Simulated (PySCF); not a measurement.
# Geometry relaxation, with input and output: B2

- system: B2, multiplicity 3
- method: B3LYP/6-31G*, UKS (PySCF 2.14.0)

The geometry comes from this level: GFN2-xTB symmetrised.

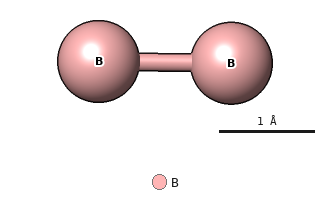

Figure 1. The structure as given in the input (ball-and-stick view, seen on its broad side). Bond lengths as drawn: B–B 1.41 Å.

### The input (calc.py)
```python
# boron, mol. (B2)
from pyscf import gto, dft, symm
from pyscf.hessian import thermo
from pyscf.geomopt.geometric_solver import kernel as optimise

molecule = gto.Mole()
molecule.atom = [
    ('B', (0.000000, 0.000000, -0.702560)),
    ('B', (0.000000, 0.000000, 0.702560)),
]
molecule.charge = 0
molecule.spin = 2
molecule.verbose = 3
molecule.max_memory = 1860
molecule.basis = '6-31g*'
molecule.build()

mf = dft.UKS(molecule)
mf.xc = 'b3lyp'
mf.conv_tol = 1e-10
mf.grids.level = 4
converged, mol_eq = optimise(mf, maxsteps=80)
print('converged:', converged)
print(mol_eq.tostring())

mf.reset(mol_eq)
molecule = mol_eq
mf.kernel()
e_final = mf.e_tot
print('E = %.10f Eh' % e_final)
hess = mf.Hessian().kernel()
modes = thermo.harmonic_analysis(molecule, hess)
thermo.dump_normal_mode(molecule, modes)
symm.geom.TOLERANCE = 1e-3  # for the symmetry number
th = thermo.thermo(mf, modes['freq_au'], 298.15, 101325)
thermo.dump_thermo(molecule, th)
```

Command:
```bash
OMP_NUM_THREADS=1 python calc.py
```

### Output
```
#|     Arguments passed to driver run_optimizer():      |#
customengine              <pyscf.geomopt.geometric_solver.PySCFEngine object>
maxiter                   80
----------------------------------------------------------
Custom engine selected.
Bonds will be generated from interatomic distances less than 1.20 times sum of covalent radii
6 internal coordinates being used (instead of 6 Cartesians)
Internal coordinate system (atoms numbered from 1):
Distance 1-2
Translation-X 1-2
Translation-Y 1-2
Translation-Z 1-2
Rotation-A 1-2
Rotation-B 1-2
Rotation-C 1-2
<class 'geometric.internal.Distance'> : 1
<class 'geometric.internal.TranslationX'> : 1
<class 'geometric.internal.TranslationY'> : 1
<class 'geometric.internal.TranslationZ'> : 1
<class 'geometric.internal.RotationA'> : 1
<class 'geometric.internal.RotationB'> : 1
<class 'geometric.internal.RotationC'> : 1
> ===== Optimization Info: ====
> Job type: Energy minimization
> Maximum number of optimization cycles: 80
> Initial / maximum trust radius (Angstrom): 0.100 / 0.300
> Convergence Criteria:
> Will converge when all 5 criteria are reached:
>  |Delta-E| < 1.00e-06
>  RMS-Grad  < 3.00e-04
>  Max-Grad  < 4.50e-04
>  RMS-Disp  < 1.20e-03
>  Max-Disp  < 1.80e-03
> === End Optimization Info ===

Geometry optimization cycle 1
Cartesian coordinates (Angstrom)
 Atom        New coordinates             dX        dY        dZ
   B   0.000000   0.000000  -0.702560    0.000000  0.000000  0.000000
   B   0.000000   0.000000   0.702560    0.000000  0.000000  0.000000

WARN: Mole.unit (angstrom) is changed to Bohr

WARN: HOMO -0.213479597263655 >= LUMO -0.213479597263657

converged SCF energy = -49.3822559104146  <S^2> = 2.0039785  2S+1 = 3.0026512
--------------- UKS_Scanner gradients ---------------
         x                y                z
0 B     0.0000000000    -0.0000000000     0.1503585552
1 B    -0.0000000000    -0.0000000000    -0.1503585552
----------------------------------------------
cycle 1: E = -49.3822559104  dE = -49.3823  norm(grad) = 0.212639
Step    0 : Gradient = 1.504e-01/1.504e-01 (rms/max) Energy = -49.3822559104
Hessian Eigenvalues: 5.00000e-02 5.00000e-02 5.00000e-02 ... 5.00000e-02 5.00000e-02 4.47825e-01

Geometry optimization cycle 2
Cartesian coordinates (Angstrom)
 Atom        New coordinates             dX        dY        dZ
   B  -0.000000   0.000000  -0.791396   -0.000000  0.000000 -0.088836
   B   0.000000   0.000000   0.791396    0.000000  0.000000  0.088836
converged SCF energy = -49.4070487756095  <S^2> = 2.0045869  2S+1 = 3.0030564
--------------- UKS_Scanner gradients ---------------
         x                y                z
0 B    -0.0000000000     0.0000000000     0.0155191894
1 B    -0.0000000000    -0.0000000000    -0.0155191894
----------------------------------------------
cycle 2: E = -49.4070487756  dE = -0.0247929  norm(grad) = 0.0219474
Step    1 : Displace = 8.884e-02/8.884e-02 (rms/max) Trust = 1.000e-01 (=) Grad = 1.552e-02/1.552e-02 (rms/max) E (change) = -49.4070487756 (-2.479e-02) Quality = 0.982
Hessian Eigenvalues: 5.00000e-02 5.00000e-02 5.00000e-02 ... 5.00000e-02 5.00000e-02 4.01603e-01

Geometry optimization cycle 3
Cartesian coordinates (Angstrom)
 Atom        New coordinates             dX        dY        dZ
   B   0.000000   0.000000  -0.801621    0.000000  0.000000 -0.010225
   B   0.000000   0.000000   0.801621   -0.000000  0.000000  0.010225
converged SCF energy = -49.4074633768686  <S^2> = 2.0046548  2S+1 = 3.0031016
--------------- UKS_Scanner gradients ---------------
         x                y                z
0 B    -0.0000000000     0.0000000000     0.0061002747
1 B     0.0000000000    -0.0000000000    -0.0061002747
----------------------------------------------
cycle 3: E = -49.4074633769  dE = -0.000414601  norm(grad) = 0.00862709
Step    2 : Displace = 1.022e-02/1.022e-02 (rms/max) Trust = 1.414e-01 (+) Grad = 6.100e-03/6.100e-03 (rms/max) E (change) = -49.4074633769 (-4.146e-04) Quality = 1.383
Hessian Eigenvalues: 5.00000e-02 5.00000e-02 5.00000e-02 ... 5.00000e-02 5.00000e-02 2.43741e-01

Geometry optimization cycle 4
Cartesian coordinates (Angstrom)
 Atom        New coordinates             dX        dY        dZ
   B   0.000000  -0.000000  -0.808243    0.000000 -0.000000 -0.006622
   B  -0.000000   0.000000   0.808243   -0.000000  0.000000  0.006622
converged SCF energy = -49.407545214681  <S^2> = 2.0046981  2S+1 = 3.0031304
--------------- UKS_Scanner gradients ---------------
         x                y                z
0 B     0.0000000000    -0.0000000000     0.0005026684
1 B     0.0000000000    -0.0000000000    -0.0005026684
----------------------------------------------
cycle 4: E = -49.4075452147  dE = -8.18378e-05  norm(grad) = 0.00071088
Step    3 : Displace = 6.622e-03/6.622e-03 (rms/max) Trust = 2.000e-01 (+) Grad = 5.027e-04/5.027e-04 (rms/max) E (change) = -49.4075452147 (-8.184e-05) Quality = 1.072
Hessian Eigenvalues: 5.00000e-02 5.00000e-02 5.00000e-02 ... 5.00000e-02 5.00000e-02 2.23656e-01

Geometry optimization cycle 5
Cartesian coordinates (Angstrom)
 Atom        New coordinates             dX        dY        dZ
   B   0.000000  -0.000000  -0.808838   -0.000000  0.000000 -0.000595
   B  -0.000000   0.000000   0.808838   -0.000000  0.000000  0.000595
converged SCF energy = -49.407545800143  <S^2> = 2.004702  2S+1 = 3.003133
--------------- UKS_Scanner gradients ---------------
         x                y                z
0 B     0.0000000000     0.0000000000     0.0000184545
1 B     0.0000000000     0.0000000000    -0.0000184545
----------------------------------------------
cycle 5: E = -49.4075458001  dE = -5.85462e-07  norm(grad) = 2.60986e-05
```

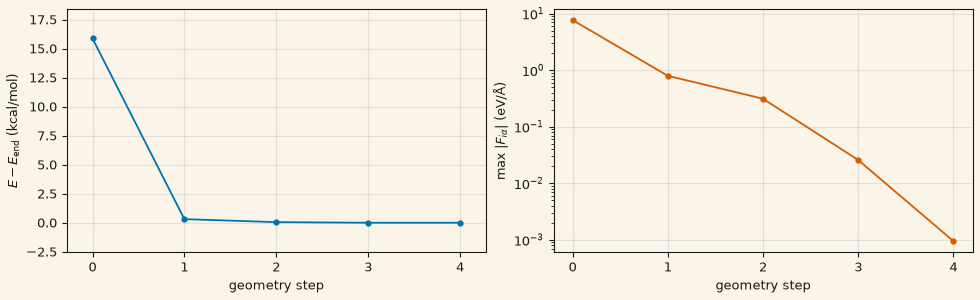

Figure 2. Progress of the relaxation, step by step (steps are counted from 0).

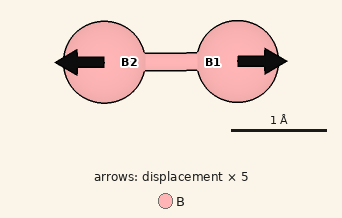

Figure 3. The starting structure with the displacements as black arrows, magnified 5 times (ball-and-stick view, seen on its broad side). The two geometries are laid on each other by the best rigid fit. The energy falls by 15.9 kcal/mol in 4 geometry steps. Largest force component: 7.7 eV/Å at the start, 0.00095 eV/Å at the end. The largest moves after the best rigid fit, 0.11 Å, are those of B1 and B2. Distances before and after: B1–B2 1.405 → 1.618 Å. (Atoms are counted from 1 in the order of the input.)

```
Step    4 : Displace = 5.947e-04/5.947e-04 (rms/max) Trust = 2.828e-01 (+) Grad = 1.845e-05/1.845e-05 (rms/max) E (change) = -49.4075458001 (-5.855e-07) Quality = 1.036
Hessian Eigenvalues: 5.00000e-02 5.00000e-02 5.00000e-02 ... 5.00000e-02 5.00000e-02 2.23656e-01
Converged! =D

converged: True
B           0.00000000       -0.00000000       -0.80883775
B          -0.00000000        0.00000000        0.80883775

WARN: HOMO -0.174245426164765 >= LUMO -0.174245426164768

converged SCF energy = -49.4075458001074  <S^2> = 2.004702  2S+1 = 3.003133
E = -49.4075458001 Eh
Mode                                 0
Irrep
Freq [cm^-1]                     1024.7200
Reduced mass [au]                  10.8100
Force const [Dyne/A]                6.6878
Char temp [K]                    1474.3439
Normal mode                   x     y     z
       0   B                 0.00 -0.00 -0.22
       1   B                -0.00  0.00  0.22
temperature 298.1500 [K]
pressure 101325.00 [Pa]
Rotational constants [GHz] inf 35.73047 35.73047
Symmetry number 2
Zero-point energy (ZPE) 0.00233 [Eh]   6129.187 [J/mol]
                           tot       elec      trans        rot        vib
Entropy [J/mol/K]       202.007      9.134    147.079     45.440      0.354
Cv [J/mol/K]             22.254      0.000     12.472      8.314      1.468
Cp [J/mol/K]             30.569      0.000     20.786      8.314      1.468
Internal energy [J/mol]                      3718.434   2478.956   6217.081
Internal energy [Eh]   -49.40282  -49.40755
Enthalpy [J/mol]                             6197.391   2478.956   6217.081
Enthalpy [Eh]          -49.40187
Gibbs free energy [J/mol]                  -37654.226 -11068.930   6111.476
Gibbs free energy [Eh] -49.42481
```

### Trajectory as extended XYZ (Å, eV, eV/Å), 5 frames, from step=0 to step=4
```
2
Properties=species:S:1:pos:R:3:forces:R:3 step=0 energy=-1343.75964
B     0.0000    0.0000   -0.7026    0.0000   0.0000  -7.7317
B     0.0000    0.0000    0.7026    0.0000   0.0000   7.7317
2
Properties=species:S:1:pos:R:3:forces:R:3 step=1 energy=-1344.43429
B     0.0000    0.0000   -0.7914    0.0000   0.0000  -0.7980
B     0.0000    0.0000    0.7914    0.0000   0.0000   0.7980
2
Properties=species:S:1:pos:R:3:forces:R:3 step=2 energy=-1344.44557
B     0.0000    0.0000   -0.8016    0.0000   0.0000  -0.3137
B     0.0000    0.0000    0.8016    0.0000   0.0000   0.3137
2
Properties=species:S:1:pos:R:3:forces:R:3 step=3 energy=-1344.44780
B     0.0000    0.0000   -0.8082    0.0000   0.0000  -0.0258
B     0.0000    0.0000    0.8082    0.0000   0.0000   0.0258
2
Properties=species:S:1:pos:R:3:forces:R:3 step=4 energy=-1344.44781
B     0.0000    0.0000   -0.8088    0.0000   0.0000  -0.0009
B     0.0000    0.0000    0.8088    0.0000   0.0000   0.0009
```

### Summary

- outcome: converged
- total energy: −49.407546 hartree
- basis functions: 28
- ⟨S²⟩: 2.005
- zero-point energy: 0.002334 hartree
- dipole moment: 0.00 D
- wavenumbers, lowest and highest: 1025 cm⁻¹
- hardware: 1 thread of Intel Xeon (Granite Rapids), 64 GiB of memory available, shared host
- wall time: 20 s
- peak memory: 0.52 GiB
